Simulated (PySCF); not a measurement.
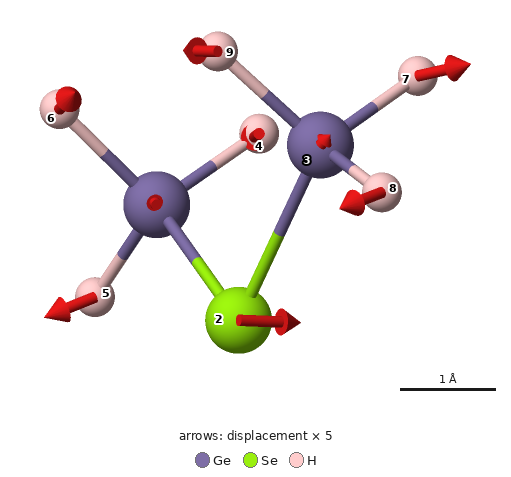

This is a relaxation of Ge2H6Se. The starting structure is drawn; red arrows show the displacements, magnified 5 times. The two geometries are superimposed by the best rigid fit.

Style: ball-and-stick. Shown from a free direction.

The start comes from GFN2-xTB.

Method: PBE0-D3(BJ)/def2-SVP geometry optimisation, gas phase (PySCF). 

**What did the optimiser do to the structure, and how much energy did it gain?**

After 9 geometry steps the energy has fallen by 0.100 eV. Largest force component: 0.68 eV/Å at the start, 0.0058 eV/Å at the end. The atom that moves furthest after the best rigid fit is the Se atom (0.15 Å). Largest moves by element: Se 0.15 Å, H 0.14 Å, Ge 0.03 Å. Some distances before and after: Ge–H 1.505 → 1.540 Å, Ge–Se 2.327 → 2.357 Å.

Time and hardware: the PBE0-D3(BJ)/def2-SVP geometry optimisation behind this (9 atoms in its input) took 3.8 min on one thread (processor not recorded).
